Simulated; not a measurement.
# MoSSe/WS2 (heterobilayer): band gap by G0W0 on LDA, part 2 of 3

How far does one-shot GW move the LDA gap of MoSSe/WS2 (heterobilayer)?

LDA, then G0W0 on it, plane waves, PAW. Known limits of the many-body steps: not at the basis limit; coarse mesh for a sheet; no spin-orbit coupling.

So far: Starting point; Relaxing the structure.

## (3) Bands along the symmetry lines

Level of this step: DFT, LDA, plane waves, PAW; PAW set soft_1.

Levels along a band path, at the cheap level, show where the edges lie and whether the meshes to come will hold them.

The cell differs from the one that the last finished run ended in (c 46.000 → 41.700 Å).

Contents of input.yaml:

```yaml
crystal:
  lattice:
    - [3.1550065893, 0.0, 0.0]
    - [-1.5775032947, 2.7323158554, 0.0]
    - [0.0, 0.0, 41.7]
  atoms:
    - { symbol: Mo, position: [0.3333333333, 0.6666666667, 0.4301214285] }
    - { symbol: S, position: [0.6666666667, 0.3333333333, 0.4668163373] }
    - { symbol: Se, position: [0.6666666667, 0.3333333333, 0.3893680195] }
    - { symbol: W, position: [0.0, 0.0, 0.5734614976] }
    - { symbol: S, position: [0.3333333333, 0.6666666667, 0.6106319805] }
    - { symbol: S, position: [0.3333333333, 0.6666666667, 0.5362741724] }
  periodic: [true, true, false]
kpoints:
  mp_grid: { grid: [9, 9, 1] }
  band_path:
    path:
      - [0, 0, 0]
      - [0.5, 0, 0]
      - [0.3333333333333, 0.3333333333333, 0]
      - [0, 0, 0]
    npoints: 10
hamiltonian:
  xc: lda
  pseudopotentials: { kind: paw, paw: { folder: soft_1 }, xc_functional: pbe }
scf:
  occupations: { method: fermi_dirac, width: 0.02 }
  n_extra_bands: 6
output:
  eigenvalues: true
  forces: true
  stress: true
  write_density: true
  write_potential: true
  elf: true
  volumetric_format: npy
```

The run is started by

```console
dft run input.yaml --threads 2 --pin off --max-ram 92160MiB --backend cuda --events-out ev --progress --plain --runs-dir out --devices 1 --max-vram 13GiB
```

Numbers of over 12 decimals in the logs are rounded to 6 here.

The program printed:

```text
[...]
GPUs: using 1 of 1 available (devices: 1).
[...]
GPU FFT provider: cuFFT
GPU libraries: cuBLAS 13.8.2, cuFFT 12.4.0, cuSOLVER 12.3.4
Crystal: 6 atoms, lattice volume = 359.474 Å³
Basis set: ecut = 420 eV, 6919 PW (Γ)
Bands: 37, of which v1, the nominal top of the filled ones, is band 31 counted from 1 (30 counted from 0)
Symmetry: 6 space group operations
[...]
k-points: 12 of 81 (time reversal used)
[...]
GPU buffer pool allocated for 165888 grid points (all kernels)
[...]
SCF iter   1: F=—  HF=-22972.307414 eV  |F-HF|=—  |Δ(HF+E_count)|=         —  Δρ=3.47e-2  dr2=6.03e0  ethr=3.10e-3  ⟨swp⟩=17.9  Hψ=3509  notcnv=0
[...]
SCF iter  13: F=-22970.631599 eV  HF=-22970.631599 eV  |F-HF|=5.91e-8  |Δ(HF+E_count)|=   2.37e-7  Δρ=3.57e-6  dr2=1.00e-7  ethr=1.61e-10  ⟨swp⟩=30.2  Hψ=5959  notcnv=0
SCF 1 converged in 13 iterations: F = -22970.631599 eV  dr2 = 1.00e-7
[...]
NSCF: frozen V_eff on 31 k-points
WARN: The output density's exchange-correlation potential varies sharply where the density is thin. Do not read a vacuum level from v_tot or v_xc, or from such a field of the output density. On a cell that repeats whose density bears no net charge and no dipole along the vacuum's axis use v_es (v_loc + v_h of the components); under efield.dipole_correction with no amplitude use v_es + v_field, which holds any externa [...]
SCF converged after 13 iterations
Free energy (F): -22970.631599 eV
[...]
Internal energy: -22970.631599 eV  (E = F + TS)
E sigma→0 (E₀):  -22970.631599 eV
Fermi energy:    -4.624145 eV
[...]
--- Forces (eV/Å), atoms counted from 1 ---
  atom   1  Mo     0.00000000    -0.00000000     0.00342711
  atom   2  S     -0.00000000     0.00000000    -0.00107445
  atom   3  Se     0.00000000     0.00000000    -0.00258035
  atom   4  W      0.00000000    -0.00000000     0.00028433
  atom   5  S      0.00000000     0.00000000     0.00110618
  atom   6  S      0.00000000     0.00000000    -0.00100594
  max |Σ_I F_I| component: 1.57e-4 eV/Å
--- 2D stress c σ (N/m, compression-positive) ---
        0.003842       0.000000       0.000000
        0.000000       0.003842       0.000000
        0.000000       0.000000       0.000000
  P = ½ c Tr σ = 0.0038 N/m
--- Band table (eV; the first three rows and the last of 12) ---
  k-point 0: bands = [... 27 lower, -6.9652, -6.9652, -6.1172, -5.0730, -2.8376, -2.8376, -2.6204, -2.6204, ... 2 higher]
  k-point 1: bands = [... 27 lower, -7.0065, -6.8615, -6.1220, -5.3797, -3.1884, -3.0328, -2.8130, -2.7961, ... 2 higher]
  k-point 2: bands = [... 27 lower, -7.2961, -7.0095, -6.4792, -6.2099, -3.9102, -3.2521, -3.2483, -2.8952, ... 2 higher]
  k-point 11: bands = [... 27 lower, -8.1278, -7.8548, -5.8769, -5.5954, -4.0177, -3.7533, -3.1438, -2.5398, ... 2 higher]
```

Run time: 7.7 s. Hardware: 1 × NVIDIA H100 80GB HBM3 (shared by 6 runs) with 2 threads of AMD EPYC 7R13 (Zen 3), shared host; peak memory 1.1 GiB; 10 s of CPU time.

Numbers from this step:

| Item | Value |
| --- | --- |
| filled bands | 31 |
| gap | 0.8764 eV |
| valence top at | Γ |
| conduction bottom at | k = (0.167, 0.167, 0.000) |
| least direct gap | 1.578 eV |
| cell height | 41.7 Å |
| thickness between outer atoms | 9.227 Å |
| ionisation potential (top face) | 5.463 eV |
| electron affinity (top face) | 4.587 eV |

The gap is indirect, with the least direct gap 0.70 eV higher.

Electronic bands along the path, in eV, zero at the top of the highest nominally filled band:

```
point  band 28  band 29  band 30  band 31  band 32  band 33  band 34  band 35
    Γ    -1.89    -1.89    -1.04     0.00     2.24     2.24     2.45     2.45
    M    -1.75    -1.52    -1.38    -1.35     1.60     1.92     2.40     2.88
    K    -3.05    -2.78    -0.80    -0.52     1.06     1.32     1.93     2.53
    Γ    -1.89    -1.89    -1.04     0.00     2.24     2.24     2.45     2.45
```

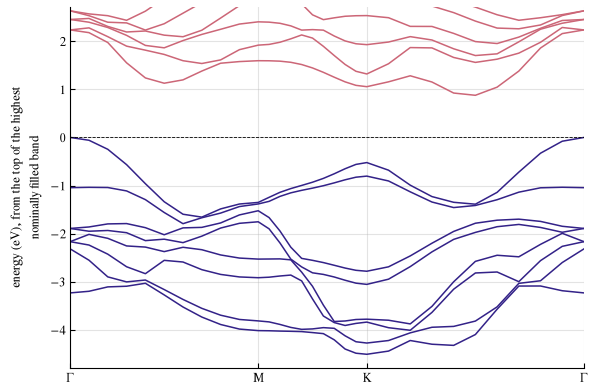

Electronic bands along the path; lines of filled and empty bands in two colours.

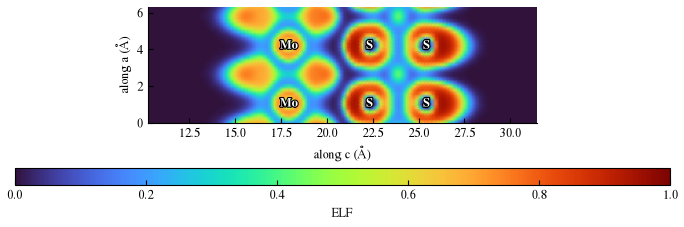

ELF in the ca plane at fractional y = 0.667, with atoms of Mo and S within 0.2 Å of it. It is the smooth field of the valence electrons, not physical close to the nuclei. The far vacuum is left out of the map.

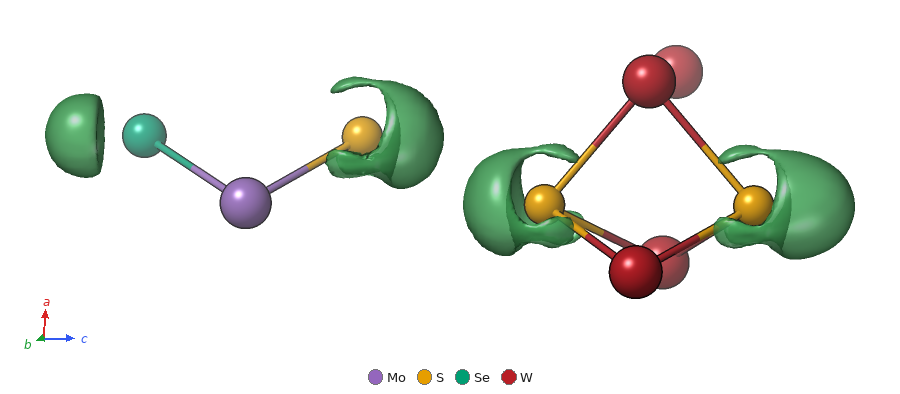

Surface of ELF = 0.85. Bonds to atoms that aren't drawn are left out.

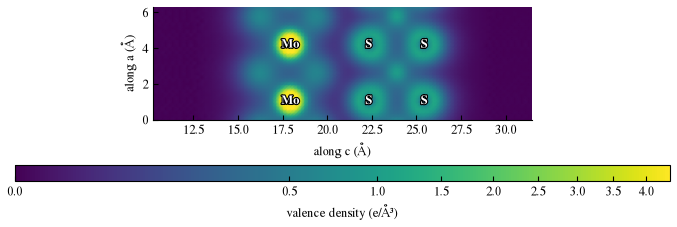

Valence density in the ca plane at fractional y = 0.667, with atoms of Mo and S within 0.2 Å of it. It is the smooth field of the valence electrons, not physical close to the nuclei. The colour scale is stretched toward low values. The far vacuum is left out of the map.

## (4) The quasiparticle correction

G0W0 replaces the xc potential by the self-energy, built once from these orbitals. Only a window of levels is corrected, while the sums run over the empty bands that the input names. This step takes PAW set soft_1 files.

This step: G0W0 on LDA, plane waves, PAW; PAW set soft_1.

input.yaml, the sections that differ from step 3:

```yaml
kpoints:
  mp_grid: { grid: [9, 9, 1] }
scf:
  occupations: { method: fixed }
  convergence: { dr2_threshold: 1.0e-10 }
gw:
  n_empty_bands: 530
  ecut_chi: 75.0
  qp_bands: [v2, c2]
  qp_kpoints: band_edges
  screening: { model: contour_deformation }
# crystal, hamiltonian: as in step 3
# output: removed
```

The program printed:

```text
GPUs: using 1 of 1 available (devices: 1).
[...]
GPU FFT provider: cuFFT
GPU libraries: cuBLAS 13.8.2, cuFFT 12.4.0, cuSOLVER 12.3.4
Crystal: 6 atoms, lattice volume = 359.474 Å³
Basis set: ecut = 420 eV, 6919 PW (Γ)
Bands: 38, of which v1, the nominal top of the filled ones, is band 31 counted from 1 (30 counted from 0)
Symmetry: 6 space group operations
[...]
k-points: 12 of 81 (time reversal used)
[...]
GPU buffer pool allocated for 165888 grid points (all kernels)
[...]
SCF iter   1: F=—  HF=-22972.305403 eV  |F-HF|=—  |Δ(HF+E_count)|=         —  Δρ=3.47e-2  dr2=6.02e0  ethr=3.10e-3  ⟨swp⟩=7.3  Hψ=2637  notcnv=0  defer=53
[...]
SCF iter  18: F=-22970.631599 eV  HF=-22970.631599 eV  |F-HF|=8.37e-11  |Δ(HF+E_count)|=  1.46e-10  Δρ=4.27e-8  dr2=2.65e-11  ethr=1.00e-12  ⟨swp⟩=2.6  Hψ=1284  notcnv=0
SCF 1 converged in 18 iterations: F = -22970.631599 eV  dr2 = 2.65e-11
[...]
the band table was solved once the SCF had ended and its energy, with any forces and stress, was formed, with the checks that follow a solve (2523 applications of the Hamiltonian). They found nothing against the state; the energy, forces and stress were not computed again (output.eigenvalues in the input reference)
[...]
WARN: eigensolver did not converge (k=4): 2 band(s) unlocked after 6 eigensolves, warm-restarted (20 sweeps on the last) at ethr=1.06e-11 eV (storage-precision floor; scheduled 1.00e-12 eV) (lowest unlocked band 564, counted from 0; max residual 3.22e-4 eV among the unlocked bands, 3.22e-4 eV over every band; other slots of this pass that fall short are told together in one closing line; warning suppressed until the next SCF loop or pass starts)
G₀W₀ screening: q 1/12
[... further progress lines ...]
[...]
SCF converged after 18 iterations
Free energy (F): -22970.631599 eV
[...]
Internal energy: -22970.631599 eV  (E = F + TS)
E sigma→0 (E₀):  -22970.631599 eV
Fermi energy:    -5.072855 eV
[...]
--- Band table (eV; the first three rows and the last of 12) ---
  k-point 0: bands = [... 27 lower, -6.9649, -6.9649, -6.1170, -5.0729, -2.8374, -2.8374, -2.6203, -2.6203, ... 3 higher]
  k-point 1: bands = [... 27 lower, -7.0063, -6.8613, -6.1218, -5.3796, -3.1882, -3.0326, -2.8128, -2.7959, ... 3 higher]
  k-point 2: bands = [... 27 lower, -7.2958, -7.0093, -6.4790, -6.2098, -3.9100, -3.2519, -3.2480, -2.8950, ... 3 higher]
  k-point 11: bands = [... 27 lower, -8.1276, -7.8546, -5.8766, -5.5952, -4.0174, -3.7532, -3.1435, -2.5396, ... 3 higher]
--- G₀W₀: contour deformation, 7 samples at zero and on the imaginary axis and 2 off it, 81 q-points, 530 empty bands' worth ---
  eigenvalues of the whole cell's RPA ε∞ on this k-mesh (on a slab, of 1 + 4πα/V) = 1.2482, 5.1663, 5.1663; static W/v taken at q = 0 is 0.366223
  band pass: the eigensolver left bands unlocked in 1 slot; of largest residual, k=4: 1 band unlocked, the lowest band 565 (counted from 1), max residual 3.22e-4 eV over all its bands; `*` marks the rows of those k-points, and any row can be off: every row's sums read bands of every k-point
  bands read: the sum over 561 bands ends inside a degenerate multiplet in 1 slot, whose members it reads at an even weight; the widest, k=0: bands 561 to 562 (counted from 1) at 1/2 each
  gw.qp_kpoints: band_edges: 11 of 12 stored k-points solved, in 1 pass; an edge of the gap read off the rows below is read off those points alone
    valence top: of the k-points left out ik 8 came nearest to being solved in a further pass, in band 30 (counted from 1, as in the quasiparticle table): it holds the edge there only if its correction is more favourable than any solved in that band by at least 0.985 eV; those differ by 0.313 eV
    conduction bottom: of the k-points left out ik 8 came nearest to being solved in a further pass, in band 32 (counted from 1, as in the quasiparticle table): it holds the edge there only if its correction is more favourable than any solved in that band by at least 0.600 eV; those differ by 0.203 eV
    ik  band        ε_KS         Σx   Σc(E_QP)       V_xc       Z   E_QP_lin       E_QP  E_QP is
     0    30     -6.1170   -18.3705     1.0606   -17.3979  0.7352    -6.0291    -6.0289  root
     0    31     -5.0729   -19.1775     0.6773   -18.6381  0.7444    -4.9351    -4.9349  root
     0    32     -2.8374   -13.8599    -4.0513   -18.7011  0.7321    -2.0290    -2.0475  root
     0    33     -2.8374   -13.8599    -4.0513   -18.7011  0.7321    -2.0290    -2.0475  root
     1    30     -6.1218   -18.6310     1.1430   -17.5689  0.7355    -6.0410    -6.0409  root
     1    31     -5.3796   -19.1969     0.8459   -18.4734  0.7434    -5.2574    -5.2571  root
     1    32     -3.1882   -13.5502    -3.8920   -18.2326  0.7378    -2.3794    -2.3977  root
     1    33     -3.0326   -13.8164    -4.0598   -18.6637  0.7345    -2.2276    -2.2451  root
     2    30     -6.4790   -18.9889     1.3416   -17.7441  0.7304    -6.3824    -6.3822  root
     2    31     -6.2098   -19.0798     1.1784   -17.9872  0.7384    -6.1241    -6.1239  root
     2    32     -3.9100   -13.3581    -3.7584   -17.8828  0.7423    -3.1297    -3.1438  root
     2    33     -3.2519   -13.5018    -3.9436   -18.2340  0.7463    -2.4481    -2.4633  root
     3    30     -6.7994   -19.4282     1.6594   -17.8343  0.7343    -6.7340    -6.7338  root
     3    31     -6.7410   -18.7968     1.4369   -17.4077  0.7337    -6.6933    -6.6932  root
     3    32     -3.7621   -13.9242    -4.0486   -18.7823  0.7340    -2.9347    -2.9526  root
     3    33     -3.5243   -15.4108    -4.0610   -20.3389  0.7258    -2.6357    -2.6573  root
     4    30     -6.5221   -18.2545     1.4173   -16.8098  0.7418    -6.5495    -6.5494  root *
     4    31     -6.4646   -18.7545     1.6616   -17.0754  0.7434    -6.4820    -6.4820  root *
     4    32     -3.4991   -16.5575    -4.3978   -21.9193  0.7182    -2.5064    -2.5352  root *
     4    33     -3.2676   -14.7180    -4.5186   -20.0950  0.7182    -2.3836    -2.4091  root *
     5    30     -6.2605   -18.9961     1.3259   -17.7388  0.7349    -6.1921    -6.1919  root
     5    31     -5.9395   -19.2014     1.1118   -18.1871  0.7401    -5.8421    -5.8419  root
     5    32     -3.8230   -13.3921    -3.7005   -17.8594  0.7429    -3.0420    -3.0562  root
     5    33     -3.3719   -13.7466    -4.0133   -18.5878  0.7453    -2.5277    -2.5440  root
     6    30     -6.5566   -19.4191     1.3691   -18.1608  0.7323    -6.4462    -6.4459  root
     6    31     -6.4915   -19.4671     1.3678   -18.2060  0.7334    -6.3850    -6.3847  root
     6    32     -4.1253   -13.5305    -3.6607   -17.9534  0.7431    -3.3499    -3.3630  root
     6    33     -3.4355   -13.9646    -3.8865   -18.6392  0.7430    -2.6321    -2.6474  root
     7    30     -6.4174   -19.0453     1.3043   -17.8091  0.7391    -6.3495    -6.3494  root
     7    31     -6.3590   -19.1113     1.2423   -17.9837  0.7361    -6.2446    -6.2444  root
     7    32     -3.7813   -14.4295    -3.9500   -19.1980  0.7337    -2.9451    -2.9627  root
     7    33     -3.2102   -15.9299    -4.6017   -21.4563  0.7139    -2.2548    -2.2855  root
     9    30     -6.4673   -19.3632     1.1581   -18.3917  0.7296    -6.2813    -6.2806  root
     9    31     -6.3517   -19.4192     1.1842   -18.3541  0.7372    -6.2329    -6.2327  root
     9    32     -4.0041   -13.7656    -3.6898   -18.2160  0.7415    -3.2300    -3.2435  root
     9    33     -3.2701   -13.6637    -3.9485   -18.4047  0.7464    -2.4622    -2.4777  root
    10    30     -6.1274   -18.9686     0.7573   -18.4453  0.7335    -5.8942    -5.8934  root
    10    31     -5.9805   -18.9273     0.8044   -18.2481  0.7451    -5.8556    -5.8553  root
    10    32     -3.7586   -15.6096    -3.9671   -20.4415  0.7270    -2.8732    -2.8938  root
    10    33     -3.2057   -15.7299    -3.8797   -20.4334  0.7413    -2.3651    -2.3819  root
    11    30     -5.8766   -19.0368     0.4769   -18.8459  0.7340    -5.5917    -5.5905  root
    11    31     -5.5952   -18.9231     0.4686   -18.6179  0.7487    -5.4322    -5.4318  root
    11    32     -4.0174   -16.0638    -3.8343   -20.7874  0.7292    -3.1079    -3.1282  root
    11    33     -3.7532   -15.8112    -3.5627   -20.2031  0.7499    -2.9101    -2.9241  root
```

Elapsed: 1.8 min, on 1 × NVIDIA H100 80GB HBM3 (shared by 6 runs) with 2 threads; peak memory 2.8 GiB.

This step gave:

| Quantity | Value |
| --- | --- |
| bands summed | 561 |
| plane waves in the screening matrix | 515 |
| q-points in the mesh | 81 |
| G0W0 gap on the mesh | 1.572 eV |
| k of the valence top | 0, 0, 0 |
| k of the conduction bottom | 0.1111, 0.2222, 0 |
| starting gap on the mesh | 0.9476 eV |
| Z at the valence top | 0.7444 |
| Z at the conduction bottom | 0.7431 |
| least direct G0W0 gap on the computed points | 2.304 eV |

The gap on the mesh goes from 0.95 eV to 1.57 eV, a correction of +0.62 eV. Between the two edge states, bare exchange in place of the xc potential would open the gap by 4.96 eV, and correlation takes back 4.34 eV. The start differs from the 0.88 eV found before because this mesh misses an edge.

Limits: finite bands, cutoff and mesh; coarse mesh for a sheet; no spin-orbit coupling. v1 is the top filled band, c1 the lowest empty one. Levels before and after the correction, in eV, zero at the valence-band top of each column:

```
           conduction bottom  valence top
Kohn-Sham               0.95         0.00
     G0W0               1.57         0.00
```

```
                        level  occupation  energy (eV)
Kohn-Sham                Γ v2           2       -1.044
Kohn-Sham                Γ v1           2        0.000
Kohn-Sham             Γ c1-c2           0        2.236
Kohn-Sham  (0.111 0.222 0) v2           2       -1.484
Kohn-Sham  (0.111 0.222 0) v1           2       -1.419
Kohn-Sham  (0.111 0.222 0) c1           0        0.948
Kohn-Sham  (0.111 0.222 0) c2           0        1.637
     G0W0                Γ v2           2       -1.094
     G0W0                Γ v1           2        0.000
     G0W0             Γ c1-c2           0        2.887
     G0W0  (0.111 0.222 0) v2           2       -1.511
     G0W0  (0.111 0.222 0) v1           2       -1.450
     G0W0  (0.111 0.222 0) c1           0        1.572
     G0W0  (0.111 0.222 0) c2           0        2.287
```

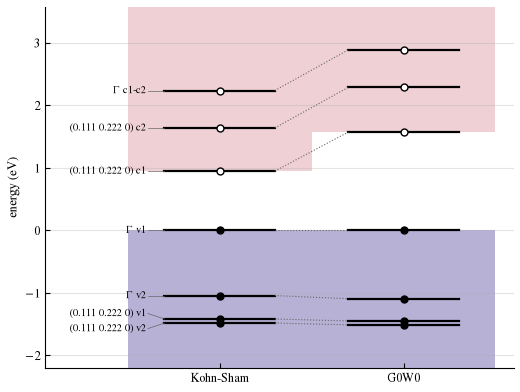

Levels before and after the correction. Shaded: valence and conduction bands. Filled marks are occupied levels, open marks empty ones.

(Continued in part 3 of 3.)

[Paths, hosts, dates, memory and timing lines, banners, echoed tables and standing remarks are left out of the program output.]

[Logs are printed without paths, hosts, clocks, repeated set-up lines and the standing remarks that a program may print on its own settings, such as how far it seeks lower states.]

[Runs of the session that timed out or met a known fault of the program may be left out.]

[Cells called generated may have been cut or substituted from an entry of the Crystallography Open Database or the Materials Project.]

[Hosts, paths, dates, database ids (printed as entryN), source tags and the programs' standing remarks are cut or masked in the printed files.]
